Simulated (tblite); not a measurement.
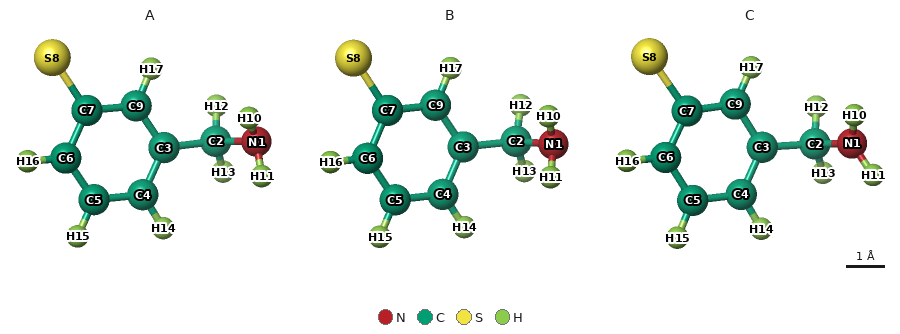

3 geometries from one relaxation of C$_{7}$H$_{8}$NS (multiplicity 2), in shuffled order. Style: ball-and-stick. Shown at a tilt.

Theory: GFN2-xTB geometry optimisation, gas phase in tblite. 

> Put them in the order of the run, from the start to the converged end.

C, A, B. They are steps 0, 18, 62, at +47.0 kJ/mol, +3.73 kJ/mol relative to the last. The energy falls by 47.0 kJ/mol in 62 geometry steps. The atom that moves furthest after the best rigid fit is H11 (0.69 Å). By element the largest moves are H 0.69 Å, C 0.12 Å, S 0.12 Å, N 0.05 Å. Some distances before and after: C7–S8 1.818 → 1.721 Å, N1–C2 1.404 → 1.455 Å, C2–H12 1.136 → 1.093 Å, C6–H16 1.108 → 1.079 Å. Bond angles that change, for instance: H10–N1–H11 119.6° → 108.1°, C2–N1–H10 121.1° → 110.6°, C2–N1–H11 118.5° → 110.5°. Cost: 0.44 s on 1 thread of Arm Neoverse V2, on a shared host.
